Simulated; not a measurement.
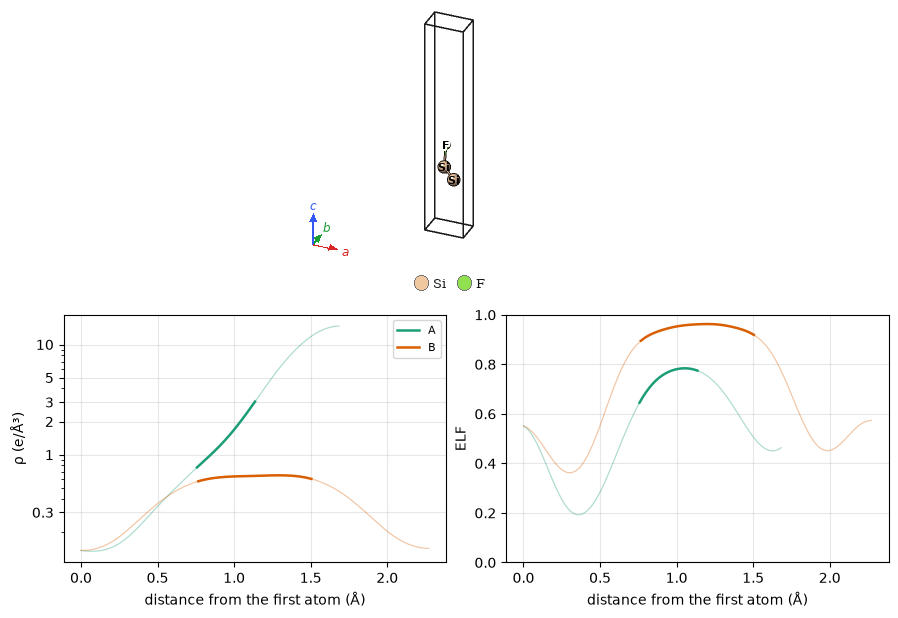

Figure 1: Si2F (slab). Valence charge density (pseudo) and electron localisation function along straight lines between neighbouring atoms. Thin, pale parts lie inside the atomic spheres. The structure is drawn too.

A point of a scan over the structure, not its minimum; not relaxed (largest force 1.3 eV/Å); PAW files of the earlier set (soft_1); the program warned that a starting moment wasn't kept; spin-polarised, but the moments vanished.

Theory: DFT PBE+D3(BJ), scalar-relativistic, plane waves, PAW.

In a PAW calculation such maps are meaningful between the atoms, not at the nuclei.

**Which curve belongs to which contact (Si–F and Si–Si)? The first atom named is at distance zero.**

Curve A: Si–F (1.68 Å): ρ at the midpoint is about 0.98 e/Å³; the ELF peaks at about 0.80 between the atoms. Curve B: Si–Si (2.27 Å): the density is about 0.64 e/Å³ at the midpoint; the ELF peaks at about 0.95 between the atoms.

A run of the PBE+D3(BJ) relaxation behind this (3 atoms in its input) needed 63 s (wall time) on one thread of Intel Xeon 6975P-C (Granite Rapids), with a peak memory of 0.58 GiB. The host was shared, so the time is rough. The program was a development build.
